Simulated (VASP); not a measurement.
# Molecular dynamics of CS2N2 (part 1 of 5)

The run: molecular dynamics of CS2N2 (disordered cell, 20 atoms in the cell). Method and program: Kohn-Sham DFT of a periodic cell, PBE, VASP PAW PBE potentials, recommended, no spin polarisation (VASP 6.6.1).

It belongs to a series of runs on one base structure; here: dynamics from the start.

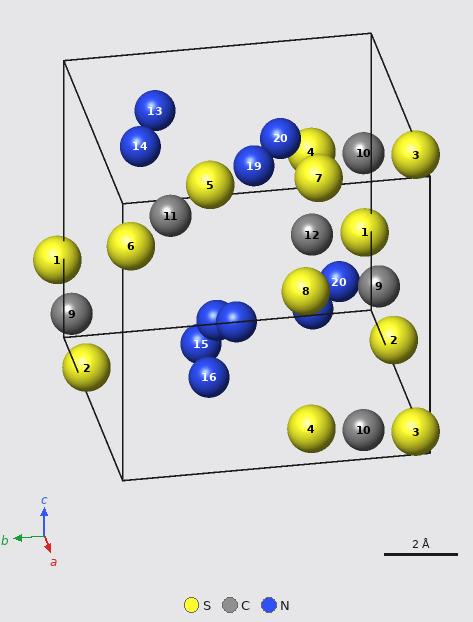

The structure as given in the input (spheres-only view of the cell of the calculation, seen at an oblique angle; atoms are numbered from 1 in the order of the input).

### INCAR
```
  PREC = Accurate
  ENCUT = 520
  EDIFF = 1E-5
  ISMEAR = -1
  SIGMA = 0.05
  LREAL = Auto
  LASPH = True
  NELM = 60
  ALGO = Fast
  ISIF = 2
  LWAVE = False
  LCHARG = False
  GGA = PE
  NBANDS = 68
  IBRION = 0
  NSW = 40
  POTIM = 1.0
  TEBEG = 350.0
  TEEND = 350.0
  ISYM = 0
  NELMIN = 4
  RANDOM_SEED = 51383 0 0
  MDALGO = 3
  LANGEVIN_GAMMA = 20 20 20
```

### KPOINTS
```
Automatic mesh
0
Gamma
  1 1 1
```

### POSCAR
```
CS2N2
1.0
    8.5816810000      0.0000000000      0.0000000000
    0.0000000000      8.5816810000      0.0000000000
    0.0000000000      0.0000000000      8.5816810000
S C N
8 4 8
Direct
    0.0606608100      1.0325822500      0.3150522000
    0.3005848900      0.9837821400      0.0455992400
    0.7386168400     -0.0033101300      0.9428742400
    0.7994078000      0.3473857500      1.0188877300
    0.5332368400      0.6256818300      0.7899198600
    0.4232051900      0.8627159100      0.5350568500
    0.4044970800      0.2482939600      0.7113505100
    0.5705758300      0.3218846800      0.3944643000
    0.1801418000      1.0088999500      0.1798260000
    0.7689312900      0.1719108900      0.9811850900
    0.4789293700      0.7443495800      0.6620002200
    0.4876062800      0.2858990600      0.5531131500
    0.0213974100      0.7072563500      0.8017347200
    0.0347770400      0.7574079300      0.6840953300
    0.7938784500      0.7058449100      0.3582537700
    0.7884660200      0.6787218600      0.2323264900
    0.2922327300      0.5580365800      0.1696847800
    0.2078428300      0.4781009400      0.1123909500
   -0.0274645700      0.3760513100      0.5443179200
   -0.0149176100      0.2919059500      0.6411208600
```

Launch command:
```bash
cat potpaw_PBE.64/S/POTCAR potpaw_PBE.64/C/POTCAR potpaw_PBE.64/N/POTCAR > POTCAR
mpirun -np 1 vasp_gam > vasp.out
```

### OSZICAR
```
N       E                     dE             d eps       ncg     rms          rms(c)
DAV:   1     0.952257404076E+03    0.95226E+03   -0.49330E+04   136   0.134E+03
DAV:   2    -0.999586852437E+01   -0.96225E+03   -0.93502E+03   180   0.281E+02
DAV:   3    -0.137154104497E+03   -0.12716E+03   -0.12582E+03   168   0.113E+02
DAV:   4    -0.140960163938E+03   -0.38061E+01   -0.37467E+01   160   0.228E+01
DAV:   5    -0.141087532958E+03   -0.12737E+00   -0.12618E+00   184   0.379E+00    0.445E+01
RMM:   6    -0.134246473252E+03    0.68411E+01   -0.15638E+01   136   0.105E+01    0.255E+01
RMM:   7    -0.133263431252E+03    0.98304E+00   -0.71989E+00   136   0.818E+00    0.664E+00
RMM:   8    -0.133354550831E+03   -0.91120E-01   -0.13285E+00   142   0.351E+00    0.166E+00
RMM:   9    -0.133305972847E+03    0.48578E-01   -0.17984E-01   136   0.156E+00    0.421E-01
RMM:  10    -0.133307527067E+03   -0.15542E-02   -0.48233E-02   136   0.775E-01    0.263E-01
RMM:  11    -0.133308445495E+03   -0.91843E-03   -0.11174E-02   158   0.337E-01    0.212E-01
RMM:  12    -0.133308556983E+03   -0.11149E-03   -0.17951E-03   147   0.141E-01    0.111E-01
RMM:  13    -0.133308540963E+03    0.16021E-04   -0.57794E-04   137   0.766E-02    0.472E-02
RMM:  14    -0.133308517573E+03    0.23389E-04   -0.10353E-04   134   0.362E-02    0.308E-02
RMM:  15    -0.133308528434E+03   -0.10860E-04   -0.10509E-04   123   0.265E-02    0.149E-02
RMM:  16    -0.133308517863E+03    0.10571E-04   -0.21588E-05    91   0.146E-02    0.824E-03
RMM:  17    -0.133308517016E+03    0.84678E-06   -0.90557E-06    80   0.809E-03
      1 T=   345. E= -.13241536E+03 F= -.13330852E+03 E0= -.13330852E+03  EK= 0.89316E+00 SP= 0.00E+00 SK= 0.00E+00
       N       E                     dE             d eps       ncg     rms          rms(c)
DAV:   1    -0.133302021405E+03    0.64965E-02   -0.24530E+00   136   0.606E+00    0.903E-01
RMM:   2    -0.133304310136E+03   -0.22887E-02   -0.52383E-02   136   0.972E-01    0.319E-01
RMM:   3    -0.133304207240E+03    0.10290E-03   -0.89057E-03   143   0.388E-01    0.204E-01
RMM:   4    -0.133304217308E+03   -0.10068E-04   -0.19154E-03   144   0.160E-01    0.141E-01
RMM:   5    -0.133304232131E+03   -0.14823E-04   -0.29658E-04   140   0.654E-02    0.516E-02
RMM:   6    -0.133304242808E+03   -0.10676E-04   -0.11050E-04   132   0.354E-02    0.198E-02
RMM:   7    -0.133304241734E+03    0.10732E-05   -0.25763E-05    93   0.154E-02
      2 T=   339. E= -.13242820E+03 F= -.13330424E+03 E0= -.13330424E+03  EK= 0.87605E+00 SP= 0.00E+00 SK= 0.00E+00
       N       E                     dE             d eps       ncg     rms          rms(c)
DAV:   1    -0.133265973779E+03    0.38269E-01   -0.89846E-02   160   0.170E+00    0.290E-01
RMM:   2    -0.133267414933E+03   -0.14412E-02   -0.16472E-02   136   0.515E-01    0.875E-02
RMM:   3    -0.133267474848E+03   -0.59916E-04   -0.12833E-03   136   0.163E-01    0.773E-02
RMM:   4    -0.133267477751E+03   -0.29030E-05   -0.33905E-04   147   0.702E-02    0.552E-02
RMM:   5    -0.133267475935E+03    0.18163E-05   -0.59502E-05   121   0.284E-02
      3 T=   341. E= -.13238642E+03 F= -.13326748E+03 E0= -.13326748E+03  EK= 0.88106E+00 SP= 0.00E+00 SK= 0.00E+00
       N       E                     dE             d eps       ncg     rms          rms(c)
DAV:   1    -0.133221034632E+03    0.46443E-01   -0.18687E-01   152   0.205E+00    0.307E-01
RMM:   2    -0.133222442248E+03   -0.14076E-02   -0.17500E-02   136   0.536E-01    0.109E-01
RMM:   3    -0.133222523533E+03   -0.81285E-04   -0.16677E-03   137   0.184E-01    0.108E-01
RMM:   4    -0.133222530504E+03   -0.69705E-05   -0.41384E-04   144   0.808E-02    0.811E-02
RMM:   5    -0.133222531450E+03   -0.94602E-06   -0.77654E-05   130   0.344E-02
      4 T=   347. E= -.13232637E+03 F= -.13322253E+03 E0= -.13322253E+03  EK= 0.89616E+00 SP= 0.00E+00 SK= 0.00E+00
       N       E                     dE             d eps       ncg     rms          rms(c)
DAV:   1    -0.133191933209E+03    0.30597E-01   -0.17069E-01   144   0.192E+00    0.299E-01
RMM:   2    -0.133193250304E+03   -0.13171E-02   -0.15944E-02   136   0.505E-01    0.102E-01
RMM:   3    -0.133193314229E+03   -0.63925E-04   -0.14196E-03   136   0.171E-01    0.908E-02
RMM:   4    -0.133193321095E+03   -0.68663E-05   -0.36386E-04   148   0.746E-02    0.709E-02
RMM:   5    -0.133193317998E+03    0.30975E-05   -0.68928E-05   128   0.325E-02
      5 T=   355. E= -.13227634E+03 F= -.13319332E+03 E0= -.13319332E+03  EK= 0.91698E+00 SP= 0.00E+00 SK= 0.00E+00
       N       E                     dE             d eps       ncg     rms          rms(c)
DAV:   1    -0.133181912479E+03    0.11409E-01   -0.16805E-01   144   0.206E+00    0.424E-01
RMM:   2    -0.133183542134E+03   -0.16297E-02   -0.18965E-02   136   0.563E-01    0.119E-01
RMM:   3    -0.133183609123E+03   -0.66989E-04   -0.16732E-03   136   0.186E-01    0.107E-01
RMM:   4    -0.133183616522E+03   -0.73989E-05   -0.46725E-04   151   0.822E-02    0.827E-02
RMM:   5    -0.133183614560E+03    0.19621E-05   -0.57394E-05   118   0.313E-02
      6 T=   371. E= -.13222499E+03 F= -.13318361E+03 E0= -.13318361E+03  EK= 0.95862E+00 SP= 0.00E+00 SK= 0.00E+00
       N       E                     dE             d eps       ncg     rms          rms(c)
DAV:   1    -0.133184727389E+03   -0.11109E-02   -0.10322E-01   144   0.182E+00    0.280E-01
RMM:   2    -0.133186260299E+03   -0.15329E-02   -0.16983E-02   136   0.532E-01    0.970E-02
RMM:   3    -0.133186335271E+03   -0.74972E-04   -0.13969E-03   136   0.171E-01    0.965E-02
RMM:   4    -0.133186339378E+03   -0.41072E-05   -0.34243E-04   147   0.721E-02    0.761E-02
RMM:   5    -0.133186333253E+03    0.61252E-05   -0.72178E-05   131   0.327E-02
      7 T=   362. E= -.13225095E+03 F= -.13318633E+03 E0= -.13318633E+03  EK= 0.93538E+00 SP= 0.00E+00 SK= 0.00E+00
       N       E                     dE             d eps       ncg     rms          rms(c)
DAV:   1    -0.133198627223E+03   -0.12288E-01   -0.18190E-01   144   0.211E+00    0.357E-01
RMM:   2    -0.133200441375E+03   -0.18142E-02   -0.21358E-02   136   0.599E-01    0.120E-01
RMM:   3    -0.133200532621E+03   -0.91246E-04   -0.19753E-03   139   0.199E-01    0.103E-01
RMM:   4    -0.133200529333E+03    0.32875E-05   -0.43860E-04   142   0.822E-02    0.658E-02
RMM:   5    -0.133200529380E+03   -0.46641E-07   -0.86062E-05   128   0.369E-02
      8 T=   355. E= -.13228288E+03 F= -.13320053E+03 E0= -.13320053E+03  EK= 0.91765E+00 SP= 0.00E+00 SK= 0.00E+00
       N       E                     dE             d eps       ncg     rms          rms(c)
DAV:   1    -0.133210885612E+03   -0.10356E-01   -0.20769E-01   144   0.223E+00    0.430E-01
RMM:   2    -0.133213043311E+03   -0.21577E-02   -0.25421E-02   136   0.634E-01    0.130E-01
RMM:   3    -0.133213096021E+03   -0.52710E-04   -0.21454E-03   136   0.203E-01    0.108E-01
RMM:   4    -0.133213094862E+03    0.11585E-05   -0.55320E-04   144   0.866E-02    0.814E-02
RMM:   5    -0.133213090427E+03    0.44352E-05   -0.98460E-05   130   0.376E-02
      9 T=   346. E= -.13231760E+03 F= -.13321309E+03 E0= -.13321309E+03  EK= 0.89549E+00 SP= 0.00E+00 SK= 0.00E+00
       N       E                     dE             d eps       ncg     rms          rms(c)
DAV:   1    -0.133201092220E+03    0.12003E-01   -0.13771E-01   136   0.192E+00    0.333E-01
RMM:   2    -0.133202735254E+03   -0.16430E-02   -0.19035E-02   136   0.550E-01    0.111E-01
RMM:   3    -0.133202797080E+03   -0.61827E-04   -0.15310E-03   136   0.179E-01    0.108E-01
RMM:   4    -0.133202804856E+03   -0.77762E-05   -0.36814E-04   147   0.757E-02    0.845E-02
RMM:   5    -0.133202802705E+03    0.21511E-05   -0.86498E-05   134   0.351E-02
     10 T=   342. E= -.13231827E+03 F= -.13320280E+03 E0= -.13320280E+03  EK= 0.88453E+00 SP= 0.00E+00 SK= 0.00E+00
       N       E                     dE             d eps       ncg     rms          rms(c)
DAV:   1    -0.133190411601E+03    0.12393E-01   -0.15127E-01   136   0.199E+00    0.333E-01
RMM:   2    -0.133192022419E+03   -0.16108E-02   -0.18849E-02   136   0.557E-01    0.109E-01
RMM:   3    -0.133192120501E+03   -0.98082E-04   -0.17658E-03   138   0.189E-01    0.104E-01
RMM:   4    -0.133192126793E+03   -0.62922E-05   -0.41684E-04   146   0.811E-02    0.739E-02
RMM:   5    -0.133192126439E+03    0.35396E-06   -0.73133E-05   125   0.343E-02
     11 T=   354. E= -.13227634E+03 F= -.13319213E+03 E0= -.13319213E+03  EK= 0.91578E+00 SP= 0.00E+00 SK= 0.00E+00
       N       E                     dE             d eps       ncg     rms          rms(c)
DAV:   1    -0.133172812163E+03    0.19315E-01   -0.10262E-01   136   0.183E+00    0.353E-01
RMM:   2    -0.133174279747E+03   -0.14676E-02   -0.16987E-02   136   0.520E-01    0.919E-02
RMM:   3    -0.133174356517E+03   -0.76770E-04   -0.14519E-03   137   0.172E-01    0.841E-02
RMM:   4    -0.133174360339E+03   -0.38219E-05   -0.35329E-04   146   0.727E-02    0.693E-02
RMM:   5    -0.133174354223E+03    0.61157E-05   -0.62495E-05   124   0.305E-02
     12 T=   356. E= -.13225298E+03 F= -.13317435E+03 E0= -.13317435E+03  EK= 0.92138E+00 SP= 0.00E+00 SK= 0.00E+00
       N       E                     dE             d eps       ncg     rms          rms(c)
DAV:   1    -0.133160569448E+03    0.13791E-01   -0.15683E-01   136   0.207E+00    0.439E-01
RMM:   2    -0.133162263424E+03   -0.16940E-02   -0.20866E-02   136   0.585E-01    0.136E-01
RMM:   3    -0.133162322026E+03   -0.58601E-04   -0.18878E-03   136   0.195E-01    0.137E-01
RMM:   4    -0.133162316445E+03    0.55810E-05   -0.54103E-04   146   0.868E-02    0.102E-01
RMM:   5    -0.133162311905E+03    0.45394E-05   -0.84616E-05   133   0.359E-02
     13 T=   359. E= -.13223480E+03 F= -.13316231E+03 E0= -.13316231E+03  EK= 0.92751E+00 SP= 0.00E+00 SK= 0.00E+00
       N       E                     dE             d eps       ncg     rms          rms(c)
DAV:   1    -0.133163362825E+03   -0.10464E-02   -0.16255E-01   136   0.206E+00    0.322E-01
RMM:   2    -0.133165057871E+03   -0.16950E-02   -0.20658E-02   136   0.578E-01    0.105E-01
RMM:   3    -0.133165112676E+03   -0.54805E-04   -0.17974E-03   137   0.191E-01    0.949E-02
RMM:   4    -0.133165110934E+03    0.17415E-05   -0.44078E-04   144   0.807E-02    0.693E-02
RMM:   5    -0.133165107925E+03    0.30090E-05   -0.85327E-05   129   0.358E-02
     14 T=   370. E= -.13220925E+03 F= -.13316511E+03 E0= -.13316511E+03  EK= 0.95586E+00 SP= 0.00E+00 SK= 0.00E+00
       N       E                     dE             d eps       ncg     rms          rms(c)
DAV:   1    -0.133160702758E+03    0.44082E-02   -0.18848E-01   136   0.220E+00    0.331E-01
RMM:   2    -0.133162712416E+03   -0.20097E-02   -0.22217E-02   136   0.612E-01    0.114E-01
RMM:   3    -0.133162842910E+03   -0.13049E-03   -0.18908E-03   136   0.201E-01    0.116E-01
RMM:   4    -0.133162853382E+03   -0.10472E-04   -0.42316E-04   145   0.838E-02    0.833E-02
RMM:   5    -0.133162851214E+03    0.21674E-05   -0.85184E-05   134   0.372E-02
     15 T=   382. E= -.13217636E+03 F= -.13316285E+03 E0= -.13316285E+03  EK= 0.98649E+00 SP= 0.00E+00 SK= 0.00E+00
       N       E                     dE             d eps       ncg     rms          rms(c)
DAV:   1    -0.133155429833E+03    0.74235E-02   -0.23400E-01   136   0.236E+00    0.430E-01
RMM:   2    -0.133157880408E+03   -0.24506E-02   -0.29641E-02   136   0.686E-01    0.144E-01
RMM:   3    -0.133157962881E+03   -0.82473E-04   -0.26142E-03   136   0.226E-01    0.153E-01
RMM:   4    -0.133157955218E+03    0.76628E-05   -0.63580E-04   144   0.955E-02    0.115E-01
RMM:   5    -0.133157947710E+03    0.75089E-05   -0.14701E-04   136   0.451E-02    0.209E-02
RMM:   6    -0.133157951678E+03   -0.39689E-05   -0.52757E-05   109   0.251E-02
     16 T=   400. E= -.13212397E+03 F= -.13315795E+03 E0= -.13315795E+03  EK= 0.10340E+01 SP= 0.00E+00 SK= 0.00E+00
       N       E                     dE             d eps       ncg     rms          rms(c)
DAV:   1    -0.133139926962E+03    0.18021E-01   -0.17089E-01   136   0.227E+00    0.419E-01
RMM:   2    -0.133142037723E+03   -0.21108E-02   -0.25228E-02   136   0.644E-01    0.128E-01
RMM:   3    -0.133142102338E+03   -0.64615E-04   -0.20742E-03   137   0.209E-01    0.119E-01
RMM:   4    -0.133142107710E+03   -0.53723E-05   -0.50636E-04   143   0.896E-02    0.843E-02
RMM:   5    -0.133142108025E+03   -0.31475E-06   -0.10167E-04   136   0.405E-02    0.185E-02
RMM:   6    -0.133142111096E+03   -0.30708E-05   -0.31517E-05    98   0.214E-02
     17 T=   409. E= -.13208533E+03 F= -.13314211E+03 E0= -.13314211E+03  EK= 0.10568E+01 SP= 0.00E+00 SK= 0.00E+00
       N       E                     dE             d eps       ncg     rms          rms(c)
DAV:   1    -0.133113110342E+03    0.28998E-01   -0.13997E-01   136   0.207E+00    0.318E-01
RMM:   2    -0.133115235793E+03   -0.21255E-02   -0.23821E-02   136   0.617E-01    0.117E-01
RMM:   3    -0.133115364849E+03   -0.12906E-03   -0.20829E-03   139   0.205E-01    0.125E-01
RMM:   4    -0.133115371076E+03   -0.62269E-05   -0.43101E-04   144   0.836E-02    0.996E-02
RMM:   5    -0.133115364350E+03    0.67253E-05   -0.10133E-04   133   0.387E-02    0.252E-02
RMM:   6    -0.133115368171E+03   -0.38209E-05   -0.41989E-05   104   0.231E-02
     18 T=   396. E= -.13209206E+03 F= -.13311537E+03 E0= -.13311537E+03  EK= 0.10233E+01 SP= 0.00E+00 SK= 0.00E+00
       N       E                     dE             d eps       ncg     rms          rms(c)
DAV:   1    -0.133090801860E+03    0.24562E-01   -0.98707E-02   136   0.185E+00    0.318E-01
RMM:   2    -0.133092475676E+03   -0.16738E-02   -0.18876E-02   136   0.554E-01    0.101E-01
RMM:   3    -0.133092551760E+03   -0.76085E-04   -0.15267E-03   137   0.179E-01    0.976E-02
RMM:   4    -0.133092555700E+03   -0.39392E-05   -0.35834E-04   146   0.760E-02    0.777E-02
RMM:   5    -0.133092552314E+03    0.33855E-05   -0.62064E-05   122   0.316E-02
     19 T=   384. E= -.13209887E+03 F= -.13309255E+03 E0= -.13309255E+03  EK= 0.99369E+00 SP= 0.00E+00 SK= 0.00E+00
       N       E                     dE             d eps       ncg     rms          rms(c)
DAV:   1    -0.133105934167E+03   -0.13378E-01   -0.21920E-01   136   0.226E+00    0.472E-01
RMM:   2    -0.133107565978E+03   -0.16318E-02   -0.20950E-02   136   0.579E-01    0.129E-01
RMM:   3    -0.133107602527E+03   -0.36549E-04   -0.19151E-03   137   0.198E-01    0.102E-01
RMM:   4    -0.133107602046E+03    0.48127E-06   -0.49383E-04   144   0.855E-02    0.829E-02
RMM:   5    -0.133107599605E+03    0.24407E-05   -0.79427E-05   124   0.357E-02
     20 T=   385. E= -.13211331E+03 F= -.13310760E+03 E0= -.13310760E+03  EK= 0.99429E+00 SP= 0.00E+00 SK= 0.00E+00
       N       E                     dE             d eps       ncg     rms          rms(c)
DAV:   1    -0.133136653045E+03   -0.29051E-01   -0.14907E-01   136   0.207E+00    0.330E-01
RMM:   2    -0.133138683842E+03   -0.20308E-02   -0.22305E-02   136   0.602E-01    0.998E-02
RMM:   3    -0.133138787587E+03   -0.10375E-03   -0.19129E-03   137   0.200E-01    0.104E-01
RMM:   4    -0.133138800154E+03   -0.12566E-04   -0.44974E-04   147   0.823E-02    0.921E-02
RMM:   5    -0.133138792291E+03    0.78622E-05   -0.72691E-05   132   0.336E-02
     21 T=   377. E= -.13216469E+03 F= -.13313879E+03 E0= -.13313879E+03  EK= 0.97410E+00 SP= 0.00E+00 SK= 0.00E+00
       N       E                     dE             d eps       ncg     rms          rms(c)
DAV:   1    -0.133160709624E+03   -0.21909E-01   -0.12290E-01   136   0.197E+00    0.369E-01
RMM:   2    -0.133162493079E+03   -0.17835E-02   -0.20447E-02   136   0.579E-01    0.105E-01
RMM:   3    -0.133162558192E+03   -0.65113E-04   -0.16115E-03   136   0.183E-01    0.925E-02
RMM:   4    -0.133162560793E+03   -0.26010E-05   -0.38555E-04   144   0.766E-02    0.702E-02
RMM:   5    -0.133162556310E+03    0.44831E-05   -0.78266E-05   131   0.341E-02
     22 T=   371. E= -.13220367E+03 F= -.13316256E+03 E0= -.13316256E+03  EK= 0.95889E+00 SP= 0.00E+00 SK= 0.00E+00
       N       E                     dE             d eps       ncg     rms          rms(c)
DAV:   1    -0.133168284149E+03   -0.57234E-02   -0.15004E-01   144   0.209E+00    0.292E-01
RMM:   2    -0.133170515868E+03   -0.22317E-02   -0.25394E-02   136   0.632E-01    0.124E-01
RMM:   3    -0.133170582871E+03   -0.67002E-04   -0.20256E-03   136   0.202E-01    0.119E-01
RMM:   4    -0.133170561207E+03    0.21664E-04   -0.43727E-04   144   0.820E-02    0.930E-02
RMM:   5    -0.133170543919E+03    0.17288E-04   -0.12784E-04   133   0.405E-02    0.194E-02
RMM:   6    -0.133170546804E+03   -0.28852E-05   -0.50012E-05   108   0.236E-02
     23 T=   367. E= -.13222065E+03 F= -.13317055E+03 E0= -.13317055E+03  EK= 0.94989E+00 SP= 0.00E+00 SK= 0.00E+00
       N       E                     dE             d eps       ncg     rms          rms(c)
DAV:   1    -0.133158370670E+03    0.12173E-01   -0.17594E-01   136   0.215E+00    0.512E-01
RMM:   2    -0.133160167049E+03   -0.17964E-02   -0.22598E-02   136   0.598E-01    0.139E-01
RMM:   3    -0.133160203342E+03   -0.36293E-04   -0.19228E-03   137   0.198E-01    0.116E-01
RMM:   4    -0.133160199522E+03    0.38198E-05   -0.49738E-04   141   0.878E-02    0.982E-02
RMM:   5    -0.133160195864E+03    0.36584E-05   -0.93357E-05   134   0.379E-02
```

Cost: the PBE dynamics run behind this (20 atoms in its input) took 9.8 min on one MPI rank of Intel Xeon 6975P-C (Granite Rapids). The host was shared, so the time is rough.
